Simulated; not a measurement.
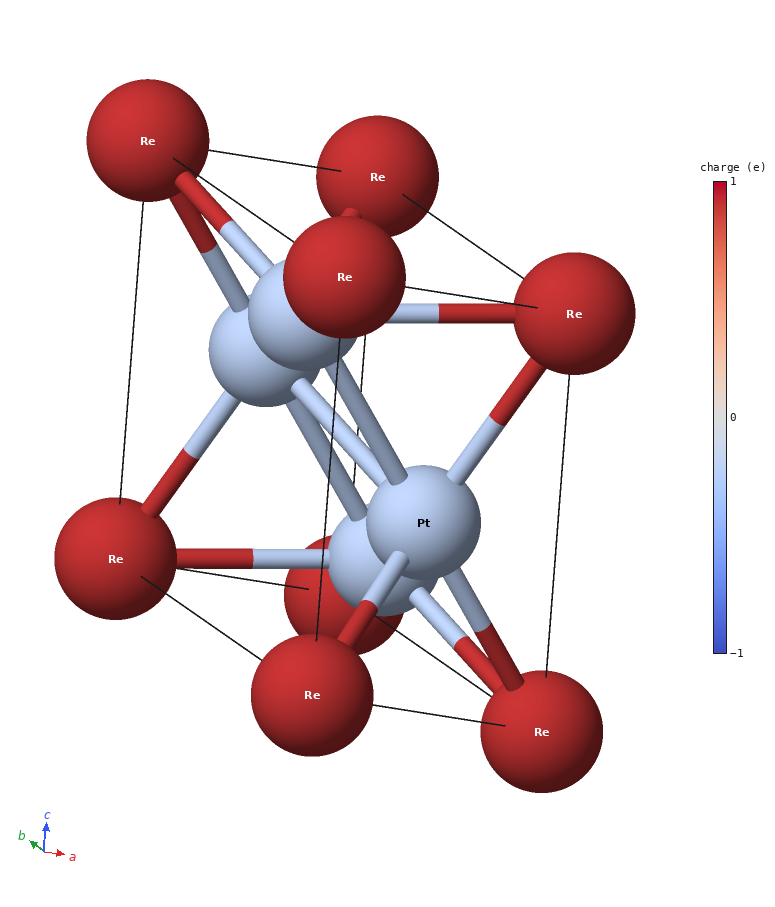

View slightly off an axis, drawn as a ball-and-stick model. The wireframe shows the simulation cell. The atoms of this RePt4 cell are coloured by their Bader charge.

Electronic-structure method: DFT, PAW plane waves, PBE. Parameters: E_cut = 420 eV, 8×8×8 k-mesh, cold smearing of 0.03 eV, no spin polarisation. The pressure of the cell is 29 GPa.

What do the colours say about charge transfer?

Answer. Most positive: Re; most negative: Pt. Charges: about Re +0.9 e; Pt -0.2 e.

Note that this is a generated cell, made by putting these elements into a known structure type (the compound may or may not exist in this form), and that it hasn't been relaxed. The program was used for an electronic-structure calculation on it.

At this level of theory the cell isn't at rest (compressed, at 29 GPa and forces up to 0.8 eV/Å), so its distances can differ from those at equilibrium, the more so the softer the solid.

Time and hardware: the run behind this (5 atoms in its input) needed 67 s of wall time on one thread (processor not recorded). The program was a development build.
